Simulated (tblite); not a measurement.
**Run report: CH₄BClFN, saddle-point search**

CH₄BClFN, computed with GFN2-xTB saddle search (eigenvector following) and harmonic vibrations, gas phase (tblite 0.8.0).

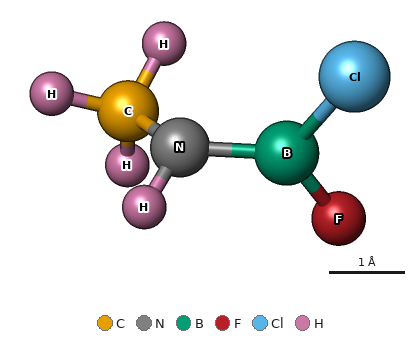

The structure as given in the input (ball-and-stick view, seen at an oblique angle).

**Key numbers**

- outcome: converged
- total energy: −481.5552 eV
- point group: C1
- hardware: 1 CPU thread, shared host
- wall time: 0.67 s
- peak memory: 0.19 GiB

**Input**
```
{"job": {"xc": "GFN2-xTB", "basis": "xTB", "kind": "saddle"}, "charge": 0, "multiplicity": 1}
C     -1.115675     0.388987    -0.080750
N      0.079387    -0.127443     0.582584
B      1.313224    -0.336435    -0.125823
F      1.462480    -1.298839    -1.035628
Cl     2.692643     0.630755     0.170400
H     -0.832917     1.239344    -0.697270
H     -1.611180    -0.354399    -0.716859
H     -1.816051     0.728029     0.681373
H     -0.171911    -0.869999     1.221974
```

The first line tells a small driver script what to run in tblite; the rest is the geometry in Å.

Run as:
```bash
OMP_NUM_THREADS=1 python <driver script> task.json out
```

**The program's output**
```
step      E/eV     max force
  0    -481.55277   0.0325
  1    -481.55460   0.1194
  2    -481.55434   0.0314
  3    -481.55507   0.0563
  4    -481.55520   0.0022
lowest wavenumbers (cm-1): -263.1 137.2 166.5 262.9 332.1 424.9
```

**Trajectory as extended XYZ (Å, eV, eV/Å), 5 frames, from step=0 to step=4**
```
9
Properties=species:S:1:pos:R:3:forces:R:3 step=0 energy=-481.55277
C    -1.1157    0.3890   -0.0807    0.0060   0.0110  -0.0020
N     0.0794   -0.1274    0.5826   -0.0150  -0.0160   0.0240
B     1.3132   -0.3364   -0.1258    0.0040   0.0060   0.0030
F     1.4625   -1.2988   -1.0356   -0.0240  -0.0020   0.0210
Cl    2.6926    0.6308    0.1704   -0.0010   0.0100  -0.0200
H    -0.8329    1.2393   -0.6973    0.0070   0.0040   0.0020
H    -1.6112   -0.3544   -0.7169    0.0280  -0.0040   0.0010
H    -1.8161    0.7280    0.6814   -0.0070  -0.0020   0.0000
H    -0.1719   -0.8700    1.2220    0.0030  -0.0070  -0.0290
9
Properties=species:S:1:pos:R:3:forces:R:3 step=1 energy=-481.55460
C    -1.1054    0.3876   -0.0828   -0.0540   0.0060  -0.0060
N     0.0862   -0.0953    0.6162   -0.0160  -0.0140  -0.0290
B     1.3035   -0.3353   -0.1182    0.0030  -0.0080  -0.0070
F     1.4014   -1.3102   -1.0232   -0.0070   0.0320   0.0320
Cl    2.7055    0.6123    0.1212   -0.0200  -0.0130  -0.0070
H    -0.8342    1.2792   -0.6484   -0.0340  -0.0570   0.0290
H    -1.5302   -0.3542   -0.7756    0.0470   0.0810   0.0740
H    -1.8590    0.6576    0.6601    0.0790  -0.0280  -0.0840
H    -0.1677   -0.8416    1.2506    0.0030   0.0000  -0.0020
9
Properties=species:S:1:pos:R:3:forces:R:3 step=2 energy=-481.55434
C    -1.1091    0.3869   -0.0814    0.0160   0.0000   0.0030
N     0.0817   -0.1154    0.6020   -0.0020  -0.0020   0.0130
B     1.3075   -0.3336   -0.1204    0.0010   0.0010   0.0000
F     1.4291   -1.2929   -1.0373   -0.0070  -0.0060   0.0040
Cl    2.6970    0.6231    0.1524    0.0040   0.0050  -0.0070
H    -0.8279    1.2477   -0.6831    0.0110   0.0190  -0.0070
H    -1.5757   -0.3584   -0.7349    0.0000  -0.0210  -0.0180
H    -1.8304    0.7057    0.6682   -0.0230   0.0040   0.0210
H    -0.1723   -0.8629    1.2344    0.0010   0.0000  -0.0080
9
Properties=species:S:1:pos:R:3:forces:R:3 step=3 energy=-481.55507
C    -1.1046    0.3871   -0.0826   -0.0280   0.0050  -0.0050
N     0.0853   -0.0981    0.6165   -0.0040  -0.0030  -0.0110
B     1.3030   -0.3346   -0.1174    0.0010  -0.0010   0.0000
F     1.4005   -1.3050   -1.0261   -0.0010   0.0080   0.0090
Cl    2.7038    0.6131    0.1242   -0.0080  -0.0060  -0.0030
H    -0.8319    1.2741   -0.6529   -0.0180  -0.0290   0.0160
H    -1.5322   -0.3551   -0.7700    0.0210   0.0400   0.0330
H    -1.8549    0.6633    0.6586    0.0370  -0.0140  -0.0400
H    -0.1691   -0.8449    1.2498    0.0010  -0.0010   0.0010
9
Properties=species:S:1:pos:R:3:forces:R:3 step=4 energy=-481.55520
C    -1.1048    0.3870   -0.0828    0.0000   0.0020   0.0010
N     0.0852   -0.0986    0.6153    0.0010   0.0010   0.0010
B     1.3031   -0.3348   -0.1175    0.0000   0.0000   0.0000
F     1.4013   -1.3047   -1.0262    0.0000  -0.0010  -0.0010
Cl    2.7035    0.6126    0.1251    0.0000   0.0000   0.0000
H    -0.8337    1.2733   -0.6530    0.0000  -0.0010   0.0000
H    -1.5326   -0.3536   -0.7690    0.0010   0.0000  -0.0010
H    -1.8532    0.6629    0.6578   -0.0010  -0.0010   0.0000
H    -0.1688   -0.8441    1.2502    0.0000   0.0000   0.0000
```

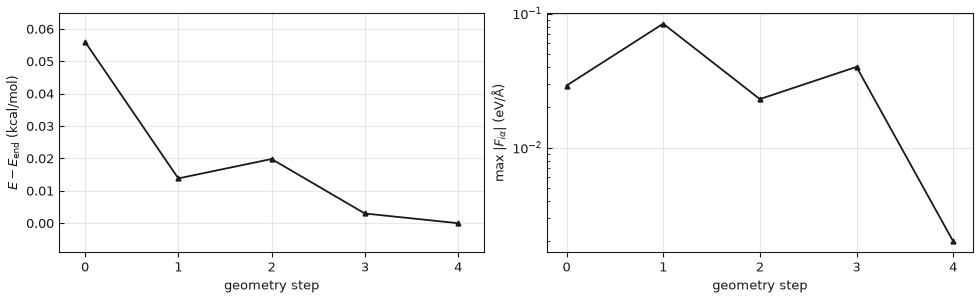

Progress of the saddle-point search, step by step (steps are counted from 0).

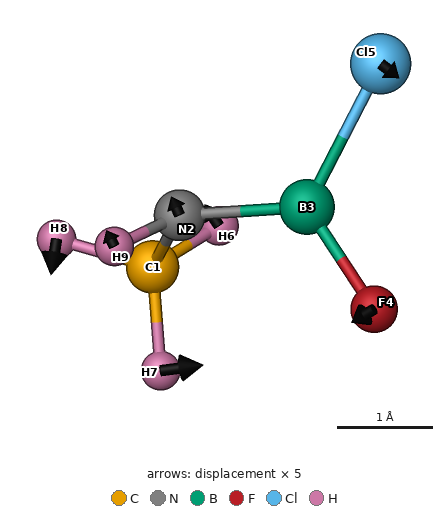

The starting structure with the displacements as black arrows, magnified 5 times (ball-and-stick view, seen at a tilt). The two geometries are laid on each other by the best rigid fit. Over 4 geometry steps the energy falls by 0.06 kcal/mol. The largest force component goes from 0.029 to 0.002 eV/Å. The largest move after the best rigid fit is that of H7, 0.094 Å. Largest moves by element: H 0.094 Å, F 0.062 Å, Cl 0.050 Å, N 0.044 Å, B 0.013 Å, C 0.011 Å. Among the angles that change: C1–N2–B3 122.0° → 120.0°. (Atoms are counted from 1 in the order of the input.)

Hardware used: one thread of Arm Neoverse V2. The machine was shared with other jobs.
